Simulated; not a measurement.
**Single-point calculation, with input and output: Cd**

The run: single-point calculation of Cd (1 atom in the cell). Method and program: DFT, LDA, all-electron LAPW.

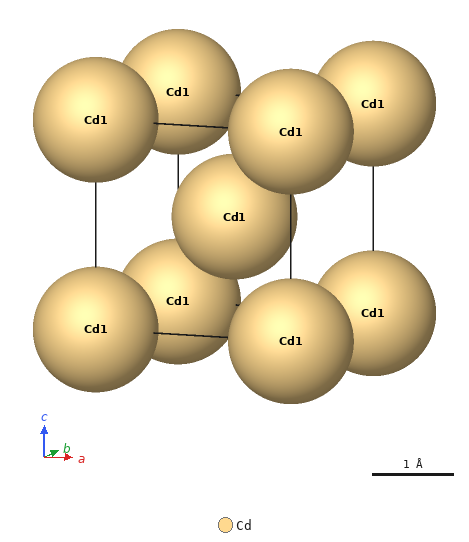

Fig. 1: The input geometry (spheres-only view of the cell 2 times as large as that of the calculation, set on its symmetry axes, seen slightly off an axis; atoms are numbered from 1 in the order of the input). An atom can appear more than once, as a periodic image.

### The input
```yaml
crystal:
  lattice:
    - [-1.3172926284, 1.3172926284, 1.3172926284]
    - [1.3172926284, -1.3172926284, 1.3172926284]
    - [1.3172926284, 1.3172926284, -1.3172926284]
  atoms:
    - { symbol: Cd, position: [0.0, 0.0, 0.0] }
kpoints:
  mp_grid: { grid: [15, 15, 15] }
  band_path:
    path:
      - [0.0, 0.0, 0.0]
      - [0.5, -0.5, 0.5]
      - [0.0, 0.0, 0.5]
      - [0.0, 0.0, 0.0]
      - [0.25, 0.25, 0.25]
      - [0.5, -0.5, 0.5]
      - [0.25, 0.25, 0.25]
      - [0.0, 0.0, 0.5]
    npoints: 8
scf:
  max_iter: 60
hamiltonian:
  xc: lda
  pseudopotentials: { kind: all_electron, lapw: { basis_error: 0.001 } }
output:
  forces: true
  stress: true
  eigenvalues: true
  populations: true
```

Run on 1 thread of Arm Neoverse V1, 112 GiB of memory available, shared host.

Run as:
```bash
dft run input.yaml --threads 1 --pin off --max-ram 2048MiB --backend cpu --events-out ev --progress --plain --runs-dir out
```

### Log
```
Error: YAML parse error: `scf.occupations.method` is required: fixed only where the cell keeps a band gap throughout the run, explicit beside scf.occupations.values (under evaluate: without them), else a smearing such as fermi_dirac (scf.occupations.width is optional; its entry in the input reference gives the default)
```

### What the run reported

```json
{"quantity": "outcome", "value": "refused by the program"}
{"quantity": "space group (tolerance 0.01 Å)", "value": "Im-3m (229)"}
```

This input holds a deliberate fault: no occupation method (`scf.occupations`). The program refused the input: “YAML parse error: `scf.occupations.method` is required: fixed only where the cell keeps a band gap throughout the run, explicit beside scf.occupations.values (under evaluate: without them), else a smearing such as fermi_dirac (scf.occupations.width is optional; its entry in the input reference gives the default)”

Run time: the run behind this lasted 0.02 s of wall time on one thread of Arm Neoverse V1. The machine was shared with other jobs. The program was a development build.
